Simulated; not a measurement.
# Photoemission of Si(111) with OH on 25 % of the top atoms and H on the rest

What would XPS and angle-resolved spectra of Si(111) with OH on 25 % of the top atoms and H on the rest look like?

Main program and level: unnamed code; DFT, PBE, plane-wave PAW, scalar-relativistic; PAW set soft_1.

### Step 1. The starting structure

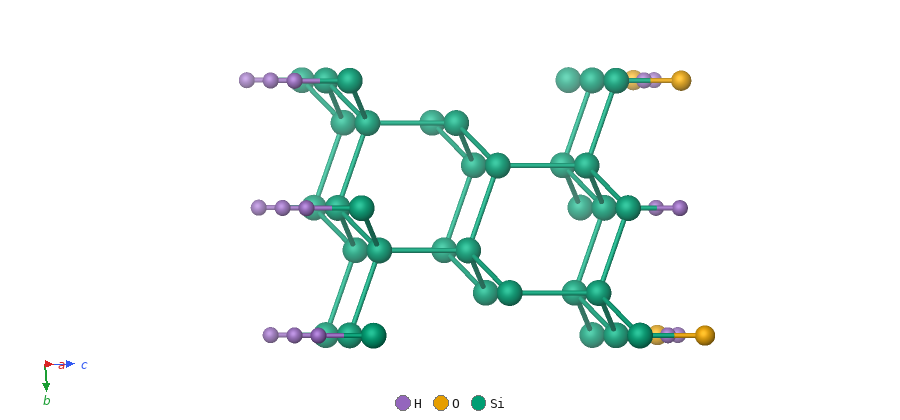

The cell as given, from the side, with the c axis across the page (hydrogen purple, oxygen orange, silicon teal). Some periodic images of atoms are drawn too.

The cell holds 33 atoms: 8 H, 1 O and 24 Si. Cell: a = 7.679 Å, b = 7.679 Å, c = 24.634 Å, α = 90.0°, β = 90.0°, γ = 60.0°. It derives from Si. How the cell was made: terminated face; group: OH; share of top atoms: 0.25; rest: H; oxygen in back bonds: 0; lower face: H. Regions: ad, 5 atoms (1 O and 4 H); L1, 4 atoms (4 Si); L2, 4 atoms (4 Si); L3, 4 atoms (4 Si); mid, 4 atoms (4 Si); rest, 12 atoms (8 Si and 4 H). Vacuum lies along c.

### Step 2. Relaxation

The cut or typed positions aren't at rest, and spectra shift with geometry, so the relaxation comes first. 12 atoms are held to stand for the bulk. A dipole correction cancels the field between unlike faces.

The input, input.yaml:

```yaml
crystal:
  lattice:
    - [7.6791796437, 0.0, 0.0]
    - [3.8395898218, 6.6503646517, 0.0]
    - [0.0, 0.0, 24.6337769138]
  atoms:
    - { symbol: H, position: [0.114595574, 0.0, 0.715837323] }
    - { symbol: O, position: [0.0, 0.0, 0.699599455] }
    - { symbol: H, position: [0.5, 0.0, 0.685391322] }
    - { symbol: H, position: [0.0, 0.5, 0.685391322] }
    - { symbol: H, position: [0.5, 0.5, 0.685391322] }
    - { symbol: Si, position: [0.0, 0.0, 0.629776626] }
    - { symbol: Si, position: [0.5, 0.0, 0.629776626] }
    - { symbol: Si, position: [0.0, 0.5, 0.629776626] }
    - { symbol: Si, position: [0.5, 0.5, 0.629776626] }
    - { symbol: Si, position: [0.833333333, 0.333333333, 0.597960434] }
    - { symbol: Si, position: [0.333333333, 0.333333333, 0.597960434] }
    - { symbol: Si, position: [0.833333333, 0.833333333, 0.597960434] }
    - { symbol: Si, position: [0.333333333, 0.833333333, 0.597960434] }
    - { symbol: Si, position: [0.833333333, 0.333333333, 0.502511856] }
    - { symbol: Si, position: [0.333333333, 0.333333333, 0.502511856] }
    - { symbol: Si, position: [0.833333333, 0.833333333, 0.502511856] }
    - { symbol: Si, position: [0.333333333, 0.833333333, 0.502511856] }
    - { symbol: Si, position: [0.166666667, 0.166666667, 0.470695663] }
    - { symbol: Si, position: [0.666666667, 0.166666667, 0.470695663] }
    - { symbol: Si, position: [0.166666667, 0.666666667, 0.470695663] }
    - { symbol: Si, position: [0.666666667, 0.666666667, 0.470695663] }
    - { symbol: Si, position: [0.166666667, 0.166666667, 0.375247085] }
    - { symbol: Si, position: [0.666666667, 0.166666667, 0.375247085] }
    - { symbol: Si, position: [0.166666667, 0.666666667, 0.375247085] }
    - { symbol: Si, position: [0.666666667, 0.666666667, 0.375247085] }
    - { symbol: Si, position: [0.0, 0.0, 0.343430893] }
    - { symbol: Si, position: [0.5, 0.0, 0.343430893] }
    - { symbol: Si, position: [0.0, 0.5, 0.343430893] }
    - { symbol: Si, position: [0.5, 0.5, 0.343430893] }
    - { symbol: H, position: [0.0, 0.0, 0.284162677] }
    - { symbol: H, position: [0.5, 0.0, 0.284162677] }
    - { symbol: H, position: [0.0, 0.5, 0.284162677] }
    - { symbol: H, position: [0.5, 0.5, 0.284162677] }
kpoints:
  mp_grid: { grid: [3, 3, 1] }
scf:
  occupations: { method: fermi_dirac, width: 0.02 }
  n_extra_bands: 23
hamiltonian:
  xc: pbe
  pseudopotentials: { kind: paw, paw: { folder: soft_1 } }
output:
  forces: true
  write_potential: true
  volumetric_format: []
efield:
  axis: 3
  dipole_correction: true
relax:
  f_tol: 0.03
  max_steps: 70
  constraints: [{ sites: [21, 22, 23, 24, 25, 26, 27, 28, 29, 30, 31, 32] }]
```

Run with:

```sh
> dft run input.yaml --threads 4 --pin off --max-ram 11264MiB --backend cpu --events-out ev --progress --plain --runs-dir out
```

Numbers of over 12 decimals in the logs are rounded to 6 here.

The program printed:

```text
scf.n_extra_bands = 23 over 55 filled bands (N_el = 110.0): the run solves 78 bands
Engine: dft, x86_64-unknown-linux-gnu
Pseudopotentials: kind: paw
Pseudopotential: H, paw, valence charge 1, recommended cutoff 420 eV (normal), soft_1/H.paw
Pseudopotential: O, paw, valence charge 6, recommended cutoff 420 eV (normal), soft_1/O.paw
Pseudopotential: Si, paw, valence charge 4, recommended cutoff 420 eV (normal), soft_1/Si.paw
Functional definition: PBE
  parameter kappa = 0.804
  parameter beta = 0.066725
  exchange = pbe_x(kappa = kappa, mu = beta*pi^2/3)
  correlation = pbe_c(beta = beta)
Crystal: 33 atoms, lattice volume = 1258.031 Å³
Basis set: ecut = 420 eV, 24545 PW (Γ), exchange–correlation on 108×108×360 points (8 copies of the dense FFT grid, shifted against one another)
Bands: 78, of which v1, the nominal top of the filled ones, is band 55 counted from 1 (54 counted from 0)
Symmetry: 1 space group operations
Space group: P1 (ITA 1), of the structure as read, at distance tolerance 1.1e-4 Å
k-points: 5 of 9 (time reversal used)
Non-local potential: H, projectors of the file, l = 0: 2, l = 1: 1
Non-local potential: O, projectors of the file, l = 0: 2, l = 1: 2, l = 2: 1
Non-local potential: Si, projectors of the file, l = 0: 2, l = 1: 2, l = 2: 1
PAW form: soft (Blöchl's): semilocal exchange-correlation on the pseudo side does not see the compensation charge
PAW one-centre angular grid: H, 110 points (default); XC on 64 Gauss nodes
PAW one-centre angular grid: O, 110 points (default); XC on 64 Gauss nodes
PAW one-centre angular grid: Si, 110 points (default); XC on 64 Gauss nodes
Initial density: superposition of atomic densities (neutral atoms: chi_scale 0, normalization atom)
Initial wavefunctions: pseudopotential atomic-orbital guess
Functional: x = pbe(κ = 0.804, μ = 0.219515), c = pbe(β = 0.066725)
SCF iter   1: F=—  HF=-15959.407056 eV  |F-HF|=—  |Δ(HF+E_count)|=         —  Δρ=4.43e-2  dr2=2.25e1  ethr=3.10e-3  p=0.000 e·Å  D=8.86e-7 V/Å  ΔV_dip=-0.00 eV  dr2_dipole=1.10e-2  V_vac-E_F(+/−)=6.31/6.31 eV  ⟨swp⟩=11.2  Hψ=2745  notcnv=0  defer=12
efield: sawtooth ramp at fractional position 0.9500 (placed from the atoms, in the widest stretch of the axis that holds none; the zero of the levels goes with the place), width 0.1000; the density the first Hamiltonian is built on has a dipole p = 0.000 e·Å; the dipole correction subtracts the counter field D = 8.86e-7 V/Å, which shifts the + side's vacuum level by -0.00 eV against the − side's; the planar-averaged density in the ramp window peaks in size at 1.9e-6 e/Å³
preconditioner: auto → Resta (q_TF=auto, 1.818 Å⁻¹)  ε∞=2.7  [insulator: Δε(μ)=1.403 eV  Ē_g=8.321 eV  σ=0.020 eV  W_gap=1.00  n_scr=134 (ndim 8)  ℏωp=10.9 eV  f_vac=0.487  D(μ)=0.00/eV (n_scr^D=0)  ε∞_Penn≈2.7  vacuum switching on, ρ_ref=5.0e-3 e/Å³]
SCF iter   2: F=—  HF=-15954.266274 eV  |F-HF|=—  |Δ(HF+E_count)|=    5.14e0  Δρ=2.18e-2  dr2=5.29e0  ethr=3.10e-3  p=-0.072 e·Å  D=-1.04e-2 V/Å  ΔV_dip=0.26 eV  dr2_dipole=1.99e-2  V_vac-E_F(+/−)=5.82/5.56 eV  ⟨swp⟩=3.4  Hψ=960  notcnv=0  defer=87
SCF iter   3: F=—  HF=-15953.195085 eV  |F-HF|=—  |Δ(HF+E_count)|=    1.07e0  Δρ=1.11e-2  dr2=1.66e0  ethr=3.10e-3  p=0.095 e·Å  D=1.37e-2 V/Å  ΔV_dip=-0.34 eV  dr2_dipole=7.68e-2  V_vac-E_F(+/−)=4.43/4.77 eV  ⟨swp⟩=3.2  Hψ=779  notcnv=0  defer=87
SCF iter   4: F=—  HF=-15952.859662 eV  |F-HF|=—  |Δ(HF+E_count)|=   3.35e-1  Δρ=1.71e-3  dr2=1.08e-1  ethr=1.51e-3  p=-0.083 e·Å  D=-1.20e-2 V/Å  ΔV_dip=0.29 eV  dr2_dipole=4.11e-2  V_vac-E_F(+/−)=4.46/4.16 eV  ⟨swp⟩=3.2  Hψ=788  notcnv=0  defer=81
SCF iter   5: F=—  HF=-15952.858210 eV  |F-HF|=—  |Δ(HF+E_count)|=   1.45e-3  Δρ=1.04e-3  dr2=2.46e-2  ethr=9.86e-5  p=0.027 e·Å  D=3.89e-3 V/Å  ΔV_dip=-0.10 eV  dr2_dipole=4.37e-3  V_vac-E_F(+/−)=4.20/4.30 eV  ⟨swp⟩=4.6  Hψ=545  notcnv=0  defer=76
SCF iter   6: F=—  HF=-15952.863422 eV  |F-HF|=—  |Δ(HF+E_count)|=   5.21e-3  Δρ=3.36e-4  dr2=3.12e-3  ethr=2.23e-5  p=0.014 e·Å  D=2.00e-3 V/Å  ΔV_dip=-0.05 eV  dr2_dipole=3.82e-4  V_vac-E_F(+/−)=4.13/4.18 eV  ⟨swp⟩=3.0  Hψ=599  notcnv=0  defer=76
SCF iter   7: F=—  HF=-15952.863914 eV  |F-HF|=—  |Δ(HF+E_count)|=   4.93e-4  Δρ=1.28e-4  dr2=3.87e-4  ethr=2.84e-6  p=0.009 e·Å  D=1.27e-3 V/Å  ΔV_dip=-0.03 eV  dr2_dipole=5.12e-5  V_vac-E_F(+/−)=4.13/4.16 eV  ⟨swp⟩=2.0  Hψ=558  notcnv=0  defer=76
SCF iter   8: F=—  HF=-15952.863969 eV  |F-HF|=—  |Δ(HF+E_count)|=   5.48e-5  Δρ=3.26e-5  dr2=2.37e-5  ethr=3.52e-7  p=0.006 e·Å  D=9.00e-4 V/Å  ΔV_dip=-0.02 eV  dr2_dipole=1.85e-7  V_vac-E_F(+/−)=4.12/4.14 eV  ⟨swp⟩=2.0  Hψ=589  notcnv=0  defer=76
SCF iter   9: F=-15952.863973 eV  HF=-15952.863975 eV  |F-HF|=1.81e-6  |Δ(HF+E_count)|=   5.68e-6  Δρ=1.08e-5  dr2=3.63e-6  ethr=2.05e-8  p=0.006 e·Å  D=9.29e-4 V/Å  ΔV_dip=-0.02 eV  dr2_dipole=1.34e-9  V_vac-E_F(+/−)=4.12/4.14 eV  ⟨swp⟩=13.4  Hψ=3827  notcnv=0
SCF 1 converged in 9 iterations: F = -15952.863973 eV  dr2 = 3.63e-6
  greatest PAW one-centre occupation: 0.864 electrons in one spin orbital (limit 2), on the O atom at site 1 (counted from 0), in its partial waves of l = 0
relax step   1: F+E_penalty+E_count = -15952.86397291 eV  Δ(F+E_penalty+E_count) = +0.000e0 eV  max|allowed force component| = 2.934e0 eV/Å  Δτ_max = 0.0000 Å  (9 SCF iters, dr2 threshold 2.25e-5 eV, accepted)
Initial density: handed on by an earlier stage of this run
Initial wavefunctions: those handed on with the density
iter 1 solved again at ethr=2.72e-4 eV; its pass at ethr=3.10e-3 eV (dr2=2.99e-1 eV) is discarded
SCF iter   1: F=—  HF=-15953.372939 eV  |F-HF|=—  |Δ(HF+E_count)|=         —  Δρ=6.92e-3  dr2=3.07e-1  ethr=2.72e-4  p=0.006 e·Å  D=9.29e-4 V/Å  ΔV_dip=-0.02 eV  dr2_dipole=7.25e-5  V_vac-E_F(+/−)=4.09/4.12 eV  ⟨swp⟩=2.0  Hψ=1758  notcnv=0  defer=74
efield: sawtooth ramp at fractional position 0.9500 (handed on by an earlier solve), width 0.1000; the density the first Hamiltonian is built on has a dipole p = 0.006 e·Å; the dipole correction subtracts the counter field D = 9.29e-4 V/Å, which shifts the + side's vacuum level by -0.02 eV against the − side's; the planar-averaged density in the ramp window peaks in size at 1.9e-6 e/Å³
preconditioner: auto → Resta (q_TF=auto, 1.818 Å⁻¹)  ε∞=2.9  [insulator: Δε(μ)=1.071 eV  Ē_g=7.931 eV  σ=0.020 eV  W_gap=1.00  n_scr=134 (ndim 8)  ℏωp=10.9 eV  f_vac=0.514  D(μ)=0.00/eV (n_scr^D=0)  ε∞_Penn≈2.9  vacuum switching on, ρ_ref=4.6e-3 e/Å³]
[...]
SCF iter   5: F=—  HF=-15953.429844 eV  |F-HF|=—  |Δ(HF+E_count)|=   1.63e-4  Δρ=1.48e-5  dr2=4.58e-6  ethr=1.03e-8  p=0.007 e·Å  D=1.05e-3 V/Å  ΔV_dip=-0.03 eV  dr2_dipole=1.45e-6  V_vac-E_F(+/−)=4.09/4.11 eV  ⟨swp⟩=2.0  Hψ=589  notcnv=0  defer=76
SCF iter   6: F=—  HF=-15953.429844 eV  |F-HF|=—  |Δ(HF+E_count)|=   2.02e-7  Δρ=2.88e-6  dr2=1.95e-7  ethr=4.16e-9  p=0.008 e·Å  D=1.11e-3 V/Å  ΔV_dip=-0.03 eV  dr2_dipole=3.39e-8  V_vac-E_F(+/−)=4.08/4.11 eV  ⟨swp⟩=2.0  Hψ=589  notcnv=0  defer=76
SCF iter   7: F=-15953.429844 eV  HF=-15953.429844 eV  |F-HF|=3.56e-9  |Δ(HF+E_count)|=   1.41e-7  Δρ=9.81e-7  dr2=3.71e-8  ethr=9.09e-11  p=0.008 e·Å  D=1.13e-3 V/Å  ΔV_dip=-0.03 eV  dr2_dipole=3.04e-9  V_vac-E_F(+/−)=4.08/4.11 eV  ⟨swp⟩=11.0  Hψ=2830  notcnv=0
SCF 6 converged in 7 iterations: F = -15953.429844 eV  dr2 = 3.71e-8
relax step   6: F+E_penalty+E_count = -15953.42984443 eV  Δ(F+E_penalty+E_count) = -5.533e-4 eV  max|allowed force component| = 2.437e-2 eV/Å  Δτ_max = 0.0328 Å  (7 SCF iters, accepted)
NSCF: frozen V_eff on 5 k-points
the band table was solved once a step of the walk had ended and its energy, with any forces and stress, was formed, with the checks that follow a solve (2841 applications of the Hamiltonian). They found nothing against the state; the energy, forces and stress were not computed again (output.eigenvalues in the input reference)
WARN: The output density's exchange-correlation potential varies sharply where the density is thin. Do not read a vacuum level from v_tot or v_xc, or from such a field of the output density. On a cell that repeats whose density bears no net charge and no dipole along the vacuum's axis use v_es (v_loc + v_h of the components); under efield.dipole_correction with no amplitude use v_es + v_field, which holds any externa [...]
SCF converged after 7 iterations
Free energy (F): -15953.429844 eV
Harris-Foulkes:  -15953.429844 eV  (|F-HF|=3.56e-9)
Internal energy: -15953.429844 eV  (E = F + TS)
E sigma→0 (E₀):  -15953.429844 eV
Fermi energy:    0.187951 eV
Dipole field:    D = 0.001158 V/Å  (p = 0.008052 e·Å, saw-weighted, corrected)
Work function:   Φ+ = 4.0837 eV   Φ− = 4.1122 eV
Levels:          The Fermi level and band energies are counted from a zero that moves with the ramp; work functions are not
--- Per-component energies (eV) ---
  E_band       = -616.961715
  E_kinetic    = 1251.427480
  E_local      = -29786.134952  (includes V_loc(G=0)·N_el)
  E_nonlocal   = 605.023338
  E_hartree    = 14362.890172
  E_xc         = -1493.913566
  E_vxc        = -1323.610041  (∫ρ·V_xc dr)
  E_paw        = -12446.978699  (= ΣΔE_a)
  E_vpaw       = -89.423589  (= ΣTr[D̂ρ^β])
  E_aug_tail   = -0.006292  (compensation charges beyond the density's cutoff)
  E_efield     = 0.000005  (sawtooth field / dipole correction)
  E_vefield    = 0.002652  (∫n·V_field dr)
  E_ewald      = 11554.262669
  E_smearing   = -0.000000  (= −TS)
  E_closure    = 0.000000  (closes the sum)
  Σ components = -15953.429844   (vs F -15953.429844, Δ=0.00e0)
--- Forces (eV/Å), atoms counted from 1 ---
  atom   1  H     -0.01209817    -0.00161877    -0.02049743
  atom   2  O     -0.00135081     0.00025641     0.02436508
  atom   3  H     -0.00118482     0.00002066     0.00207323
  atom   4  H     -0.00011360    -0.00031998     0.00220937
  atom   5  H      0.00036263     0.00046274     0.00118493
  atom   6  Si     0.01444315     0.00747577     0.00099152
  atom   7  Si    -0.00039046    -0.00107801    -0.00253384
  atom   8  Si    -0.00029724     0.00032923    -0.00330441
  atom   9  Si     0.00086712     0.00125369    -0.00309905
  atom  10  Si    -0.00014419    -0.00475778    -0.00016537
  atom  11  Si     0.00104875     0.00037873     0.00056999
  atom  12  Si    -0.00502498    -0.00227514    -0.00033842
  atom  13  Si    -0.00474281     0.00279999    -0.00144161
  atom  14  Si     0.00104417     0.00090688     0.00144867
  atom  15  Si    -0.00073150     0.00057734     0.00073094
  atom  16  Si     0.00098144     0.00006311     0.00164329
  atom  17  Si     0.00076272     0.00000584     0.00265529
  atom  18  Si    -0.00022896    -0.00025042     0.00115158
  atom  19  Si     0.00002603    -0.00034196     0.00082502
  atom  20  Si    -0.00000125     0.00031470     0.00014908
  atom  21  Si    -0.00038528     0.00011141    -0.00081331
  atom  22  Si     0.00355857     0.00114389    -0.08698054
  atom  23  Si    -0.00145499    -0.00945595    -0.07453382
  atom  24  Si    -0.00853239     0.00029066    -0.07506763
  atom  25  Si     0.01346555     0.00341703    -0.07028761
  atom  26  Si     0.00046429     0.00072079     0.85027735
  atom  27  Si    -0.00088903    -0.00212074     0.84383603
  atom  28  Si    -0.00311544     0.00148885     0.84200743
  atom  29  Si     0.00151039     0.00142448     0.85584739
  atom  30  H      0.00028055    -0.00034901    -0.77298563
  atom  31  H      0.00020577     0.00011716    -0.77376938
  atom  32  H      0.00097807    -0.00091736    -0.77397866
  atom  33  H      0.00069056    -0.00006424    -0.77221244
  max |Σ_I F_I| component: 4.30e-5 eV/Å
--- Band table (eV; the first three rows and the last of 5) ---
  k-point 0: bands = [... 51 lower, -0.8067, -0.7797, -0.3694, -0.3514, 0.7344, 0.7479, 0.7486, 1.1834, ... 19 higher]
  k-point 1: bands = [... 51 lower, -1.6300, -1.4018, -1.2889, -0.7630, 0.8765, 1.4568, 1.5754, 1.6814, ... 19 higher]
  k-point 2: bands = [... 51 lower, -1.6340, -1.4005, -1.2838, -0.7608, 0.8781, 1.4574, 1.5732, 1.6817, ... 19 higher]
  k-point 4: bands = [... 51 lower, -2.0292, -1.6627, -1.5277, -1.5020, 1.7847, 2.1365, 2.1934, 2.2126, ... 19 higher]
--- Relaxed structure (6 steps of the walk, 6 accepted, 0 SCFs on fresh bases) ---
  F+E_penalty+E_count = -15953.42984443 eV   max|allowed force component| = 2.437e-2 eV/Å
  atoms:
    - { symbol: H, position: [0.061878, 0.045864, 0.719542] }
    - { symbol: O, position: [-0.00765575, -0.010448, 0.699729] }
    - { symbol: H, position: [0.497251, 0.000173264, 0.691747] }
    - { symbol: H, position: [0.000765655, 0.496858, 0.691796] }
    - { symbol: H, position: [0.500531, 0.500113, 0.691733] }
    - { symbol: Si, position: [-0.000112897, -0.00158705, 0.631628] }
    - { symbol: Si, position: [0.499222, -0.000378668, 0.630639] }
    - { symbol: Si, position: [0.000157905, 0.498620, 0.630703] }
    - { symbol: Si, position: [0.500549, 0.499630, 0.630698] }
    - { symbol: Si, position: [0.833789, 0.331717, 0.599277] }
    - { symbol: Si, position: [0.333566, 0.333115, 0.599450] }
    - { symbol: Si, position: [0.833217, 0.832531, 0.599850] }
    - { symbol: Si, position: [0.332846, 0.832758, 0.599156] }
    - { symbol: Si, position: [0.833763, 0.332851, 0.503384] }
    - { symbol: Si, position: [0.333540, 0.333180, 0.503576] }
    - { symbol: Si, position: [0.833770, 0.833465, 0.503735] }
    - { symbol: Si, position: [0.333333, 0.833346, 0.503295] }
    - { symbol: Si, position: [0.166929, 0.166639, 0.471011] }
    - { symbol: Si, position: [0.666779, 0.166554, 0.471082] }
    - { symbol: Si, position: [0.166846, 0.666449, 0.471079] }
    - { symbol: Si, position: [0.667099, 0.666598, 0.471107] }
    - { symbol: Si, position: [0.166666667, 0.166667, 0.375247] }
    - { symbol: Si, position: [0.666667, 0.166667, 0.375247] }
    - { symbol: Si, position: [0.166667, 0.666667, 0.375247] }
    - { symbol: Si, position: [0.666667, 0.666667, 0.375247] }
    - { symbol: Si, position: [0.0, 0.0, 0.343431] }
    - { symbol: Si, position: [0.500000, 0.0, 0.343431] }
    - { symbol: Si, position: [-2.7755575615628914e-17, 0.500000, 0.343431] }
    - { symbol: Si, position: [0.500000, 0.500000, 0.343431] }
    - { symbol: H, position: [0.0, 0.0, 0.284162677] }
    - { symbol: H, position: [0.500000, 0.0, 0.284162677] }
    - { symbol: H, position: [-2.7755575615628914e-17, 0.500000, 0.284162677] }
    - { symbol: H, position: [0.500000, 0.500000, 0.284162677] }
```

Run time: 55 s. Hardware: 4 threads of Intel Xeon 6975P-C (Granite Rapids), shared host; peak memory 2.2 GiB; 3.4 min of CPU time.

The steps of the relaxation:

| step | energy less that of the first step (eV) | largest force component (eV/Å) |
| --- | --- | --- |
| 1 | 0.0000 | 2.9336 |
| 2 | -0.4462 | 1.1158 |
| 3 | -0.5392 | 0.7405 |
| 4 | -0.5563 | 0.6648 |
| 5 | -0.5653 | 0.0823 |
| 6 | -0.5659 | 0.0244 |

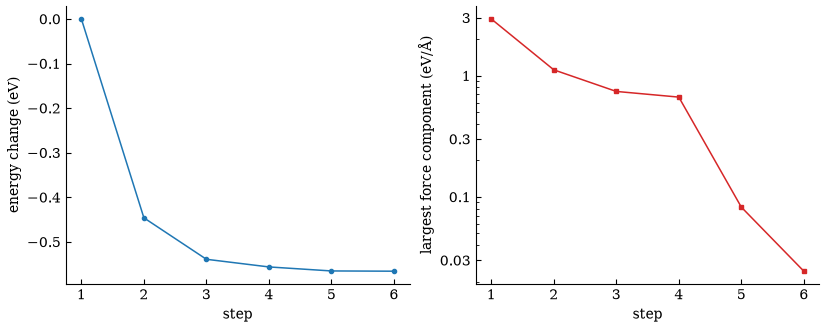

Energy and largest force along the relaxation.

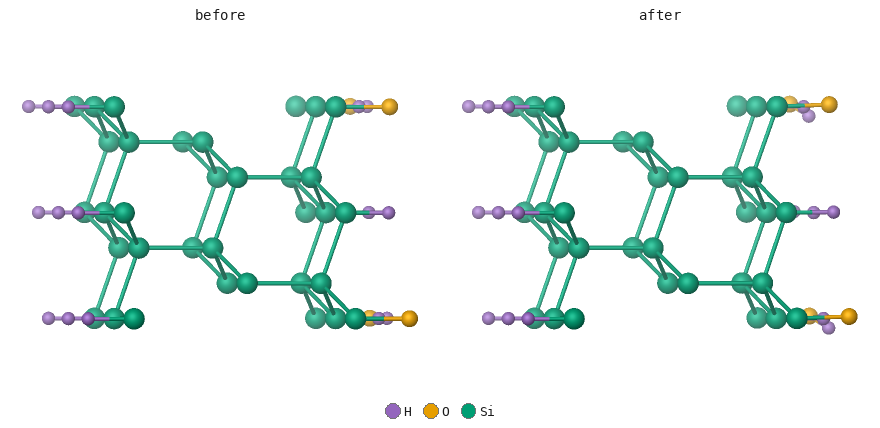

Before and after, at one scale.

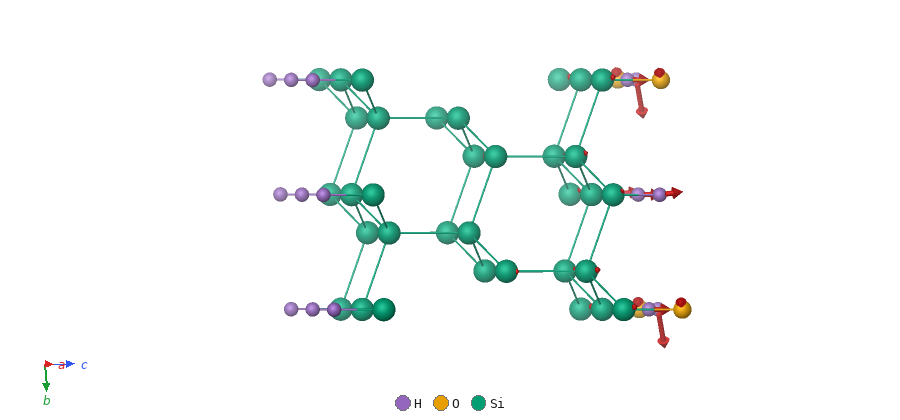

Displacements in the relaxation, exaggerated; the longest in the cell stands for 0.39 Å. Some periodic images of atoms are drawn too.

The atoms that moved most (Å):

| atom | dx | dy | dz | length |
| --- | --- | --- | --- | --- |
| H1 | -0.229 | 0.305 | 0.091 | 0.392 |
| H4 | -0.006 | -0.021 | 0.158 | 0.159 |
| H3 | -0.020 | 0.001 | 0.157 | 0.158 |
| H5 | 0.005 | 0.001 | 0.156 | 0.156 |
| O2 | -0.099 | -0.069 | 0.003 | 0.121 |
| Si6 | -0.007 | -0.011 | 0.046 | 0.047 |
| Si12 | -0.004 | -0.005 | 0.047 | 0.047 |
| Si11 | 0.001 | -0.001 | 0.037 | 0.037 |

This step gave:

* free energy: -15953.4298 eV
* Fermi energy: 0.1880 eV
* symmetry operations: 1
* gap on the k-mesh: 1.086 eV
* ionisation potential, upper face: 4.623 eV
* upper vacuum level less the lowest empty level (Kohn–Sham affinity): 3.538 eV
* ionisation potential, lower face: 4.651 eV

The relaxation ends 17 meV an atom lower, with a largest force component of 0.024 eV/Å on the free atoms.

(Continued in part 2 of 4.)

[Logs are printed without paths, hosts, clocks, repeated set-up lines and the standing remarks that a program may print on its own settings, such as how far it seeks lower states.]

[Hosts, paths, dates, database ids (printed as entryN), source tags and the programs' standing remarks are cut or masked in the printed files.]

[Maps of the electrostatic potential energy from the program leave out the sawtooth potential of an applied field or a dipole correction, so their vacuum need not be flat; work functions include it.]
